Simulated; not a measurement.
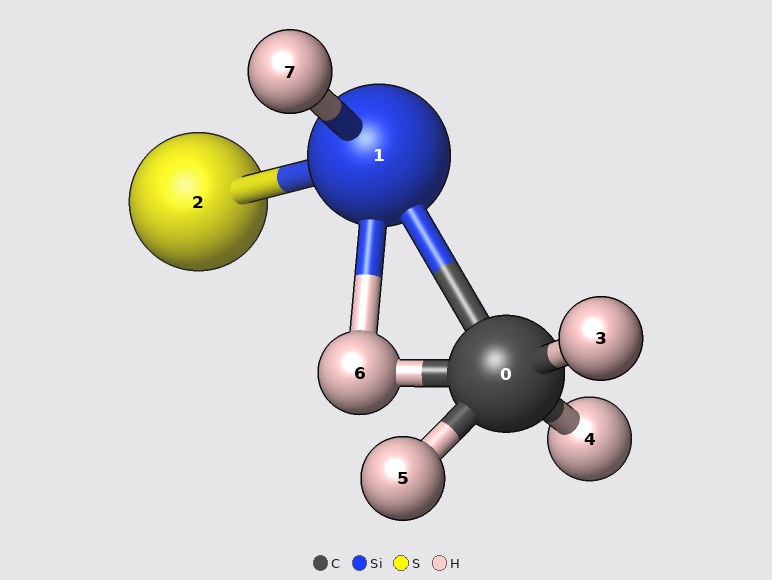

The structure as it stands in the input. Atoms are numbered from 0, in the order of the input.

The calculation was set up as follows.

```yaml
crystal:
  periodic: [false, false, false]
  atoms:
    - {symbol: C, position_ang: [-0.598471, 0.786410, -0.170803]}
    - {symbol: Si, position_ang: [0.525542, -0.715481, 0.136827]}
    - {symbol: S, position_ang: [1.916273, -0.483047, 1.613935]}
    - {symbol: H, position_ang: [-1.316112, 0.592485, -0.977074]}
    - {symbol: H, position_ang: [0.005868, 1.657617, -0.440646]}
    - {symbol: H, position_ang: [-1.152079, 1.032983, 0.740121]}
    - {symbol: H, position_ang: [-0.357673, 0.436270, 0.800288]}
    - {symbol: H, position_ang: [-0.460592, -1.849809, 0.339105]}
basis:
  gaussian: {orbitals: def2-SVPD}
total_charge: -1
hamiltonian: {xc: pbe, dispersion: d4}
relax: {f_tol: 0.03, max_steps: 250}
```

It was started with:

```sh
dft run in.yaml --threads 2 --pin off --events-out ev --progress --plain --max-ram 4352MiB
```

What the program printed (its end):

```
987 factors; their error is unknown
mean field -19815.85981066 eV, -728.2194163694 hartree, gradient 1.3e-5 eV, S^2 0.000000; 1 other end points of the search recorded, 0 dependent functions left out
the calculation of the forces begins
reference -19815.85985678 eV, -728.2194180645 hartree; 21, 21 occupied and 90, 90 virtual orbitals, 987 factors
Total energy: -19816.00865789 eV, -728.2248864044 hartree
Atom 0 at    -0.922573     1.294559     0.012571 Å, force    -0.003002     0.004974    -0.000903 eV/Å
Atom 1 at     1.261663    -2.428134     0.594987 Å, force     0.002114     0.005757     0.004392 eV/Å
Atom 2 at     1.941392    -0.698326     1.546610 Å, force    -0.003482    -0.007307    -0.005900 eV/Å
Atom 3 at    -1.402048     0.641164    -0.738787 Å, force    -0.000239    -0.001331    -0.003509 eV/Å
Atom 4 at    -0.550638     2.214344    -0.478166 Å, force     0.000733    -0.000179     0.000286 eV/Å
Atom 5 at    -1.662717     1.567634     0.788264 Å, force    -0.008074     0.002190     0.003338 eV/Å
Atom 6 at    -0.076327     0.748174     0.480063 Å, force     0.010434    -0.005214     0.000271 eV/Å
Atom 7 at    -0.025996    -1.881988    -0.163788 Å, force     0.001515     0.001110     0.002025 eV/Å
Dipole moment:    -0.495995     0.505140    -0.222196 e Å
```

The run behind this (8 atoms in its input) took 33 s on 2 threads of Arm Neoverse V2. The host was shared, and the program was a development build.
